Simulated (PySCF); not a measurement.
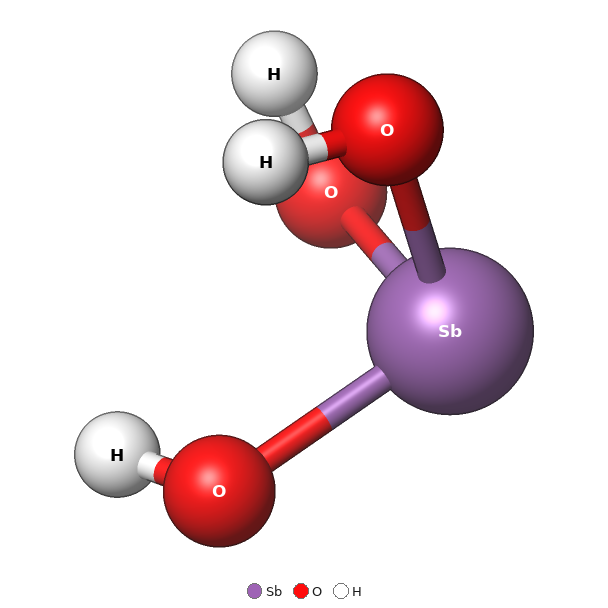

The picture shows a molecular structure as a ball-and-stick model. Every bond is drawn as one stick, whatever its order.

The geometry was computed by an optimisation with PBE0/def2-SVP with core potentials.

Description:

It has 7 atoms: 3 hydrogen, 3 oxygen and 1 antimony (H₃O₃Sb). Its SMILES string is `[OH][Sb]([OH])[OH]`. This geometry has C3 symmetry. Coordination: 1 Sb trigonal pyramidal; 3 O bent.

More results for the same structure follow; atom numbers are the same in all pictures, views and colours differ.

**Shape**

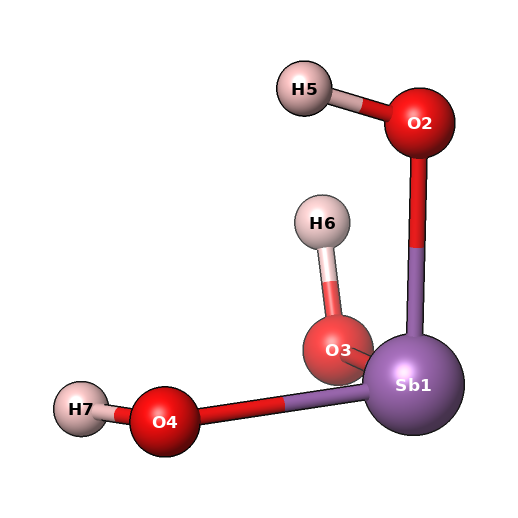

O3 lies behind Sb1. The molecule seen a little off the Sb1–O3 bond, Sb1 in front. Depth is shown by fading: the farther an atom, the more it takes the colour of the background.

What is the torsion angle O2–Sb1–O3–H6? The sign is positive where the front bond must turn clockwise to cover the back bond.

−2°, synperiplanar (eclipsed).

**Electronic properties**

Method: RKS-based PBE0, Sb def2-SVP with ECP28, O def2-SVP, H def2-SVP; scalar-relativistic core potentials; density fitting (PySCF 2.14.0).

What does the calculation give?

- dipole moment: 0.38 D
- HOMO energy (Kohn–Sham orbital): −7.80 eV
- LUMO energy (Kohn–Sham orbital): −0.49 eV
- HOMO–LUMO gap: 7.31 eV
- mean static polarisability: 41.0 bohr³
- ideal-gas entropy at 298 K (rigid rotor, harmonic): 328.7 J/(mol K)
- harmonic zero-point energy: 104.0 kJ/mol

**Thermal motion**

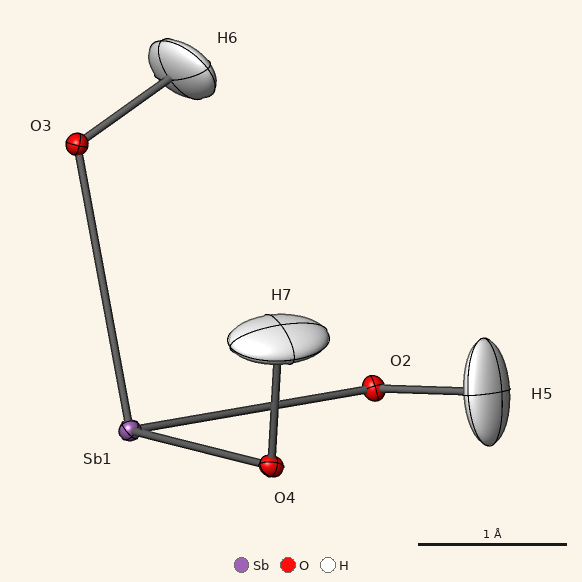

Displacement ellipsoids at the 50 % level, from the internal vibrations of the free molecule (harmonic, no overall translation or rotation; no half-axis is drawn under 0.075 Å). Vibrations computed with RKS-based PBE0, Sb def2-SVP with ECP28, O def2-SVP, H def2-SVP; scalar-relativistic core potentials; density fitting (PySCF 2.14.0). Temperature: 0 K (zero-point motion alone).

List U_eq and the three principal root-mean-square amplitudes for each kind of atom.

```tsv
atom	U_eq (Å²)	rms amplitudes (Å)
Sb1	0.00010	0.009, 0.009, 0.012
O2, O3, O4	0.0024	0.037, 0.048, 0.058
H5, H6, H7	0.0288	0.076, 0.160, 0.235
```

**Charges**

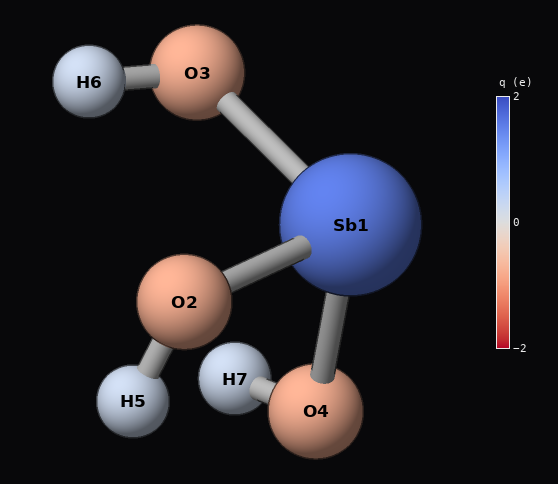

Atoms are coloured by their atomic polar tensor charges. Level of theory: RKS-based PBE0, Sb def2-SVP with ECP28, O def2-SVP, H def2-SVP; scalar-relativistic core potentials; density fitting (PySCF 2.14.0).

Give the atomic polar tensor charges atom by atom.

| atom | value (e) |
| --- | --- |
| Sb1 | 1.52 |
| O2 | −0.76 |
| O3 | −0.76 |
| O4 | −0.76 |
| H5 | 0.25 |
| H6 | 0.25 |
| H7 | 0.25 |

Timing: the PySCF run behind this (7 atoms in its input) took 51 s (wall time) on 2 threads of Arm Neoverse V1. The host was shared with other jobs, which can slow a run.
